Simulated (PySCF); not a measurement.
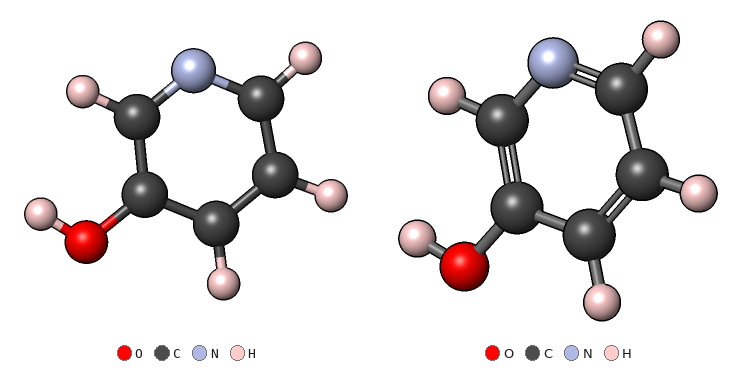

The same structure drawn twice, from different directions.

The computed structure is the end point of a GFN2-xTB optimisation. No frequency run is at hand to confirm it as a minimum.

Identify the structure.

The molecule is C₅H₅NO. As SMILES it reads `Oc1cccnc1`. Independent rings (smallest set): 1 of 6 members, 1 of them aromatic. Among its groups: phenol. The point group is Cs. All atoms lie on one plane. Coordination: 1 O bent; 5 C trigonal planar; 1 N bent.

More results for the same structure follow; atom numbers are the same in all pictures, views and colours differ.

**Shape**

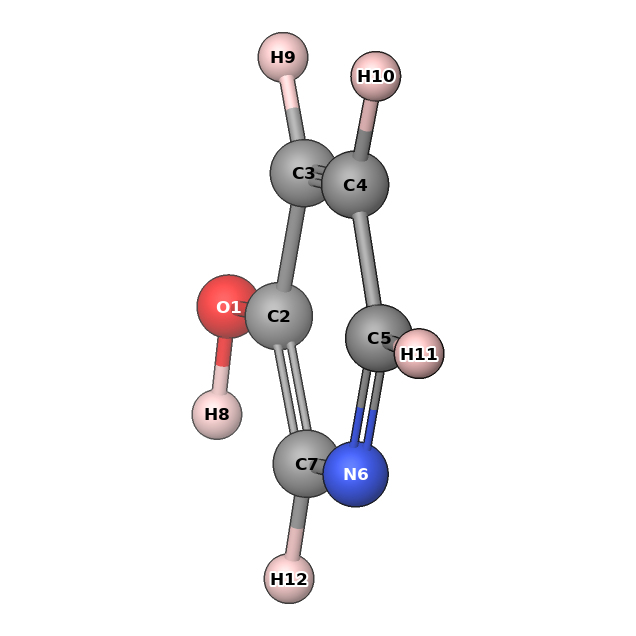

O1 lies behind C2. The molecule seen a little off the C2–O1 bond, C2 in front. Depth is shown by fading: the farther an atom, the more it takes the colour of the background. No frequency run is at hand to confirm it as a minimum.

What is the torsion angle C3–C2–O1–H8? The sign is positive where the front bond must turn clockwise to cover the back bond.

Answer. 180°, antiperiplanar (anti).

**Electronic properties**

No frequency run is at hand to confirm it as a minimum. Properties computed with PBE0/pcSseg-1, gas phase (PySCF 2.14.0).

Give the HOMO energy (Kohn–Sham orbital) at this level.

Answer. −6.99 eV.

Estimate the HOMO–LUMO gap.

Answer. 6.21 eV.

What is the dipole moment?

Answer. 1.30 D.

**Ring current**

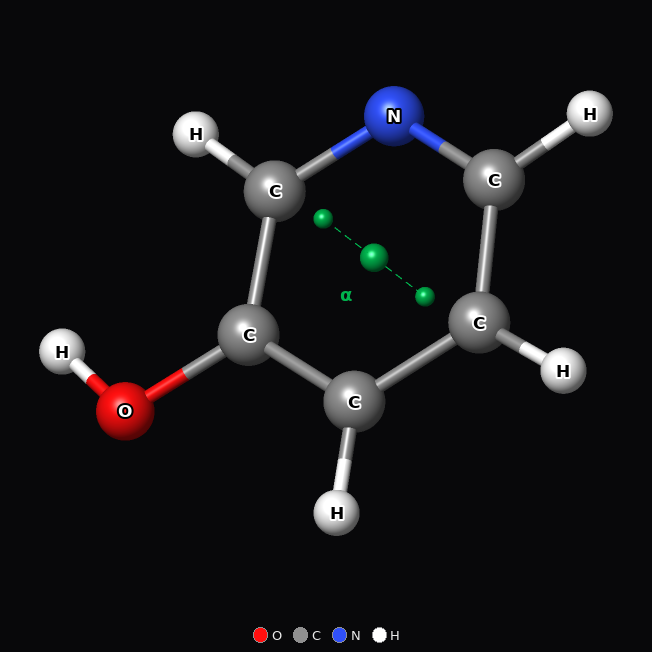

The small points mark where nucleus-independent chemical shifts (NICS) were computed: at the centre of each lettered ring and 1 Å above and below it. No frequency run is at hand to confirm it as a minimum. Properties computed with GIAO PBE0/pcSseg-1 NMR shielding, non-relativistic, gas phase (PySCF 2.14.0).

Give NICS(0), NICS(1) and the out-of-plane component NICS(1)zz for each ring (means of the two sides).

```csv
ring,members,NICS(0),NICS(1),NICS(1)zz
α,C5N,−8.4,−11.0,−27.6
```

Values in ppm.

What do the values say about the ring currents?

Answer. Ring α: diatropic, as in an aromatic ring. NICS is one index among several.

**NMR shielding**

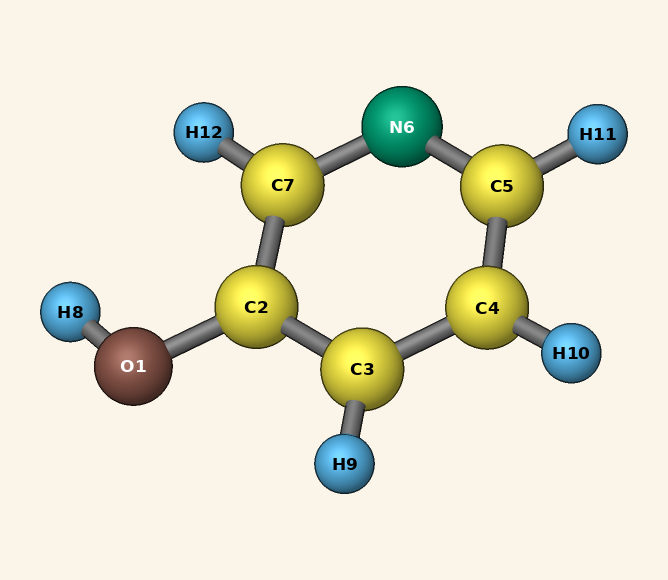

No frequency run is at hand to confirm it as a minimum. Level of theory: GIAO PBE0/pcSseg-1 NMR shielding, non-relativistic, gas phase (PySCF 2.14.0). Principal shieldings σ11 ≤ σ22 ≤ σ33, span Ω = σ33 − σ11, skew κ = 3(σiso − σ22)/Ω.

Give the shielding tensors of the N atoms.

```json
{"atom": "N6", "σ11": "−414.9", "σ22": "−174.3", "σ33": "298.3", "σiso": "−97.0", "Ω": "713.2", "κ": "0.33"}
```

Shieldings and span in ppm.

The PBE0/pcSseg-1 NMR shielding run behind this (12 atoms in its input) took 14 s on one thread (processor not recorded).
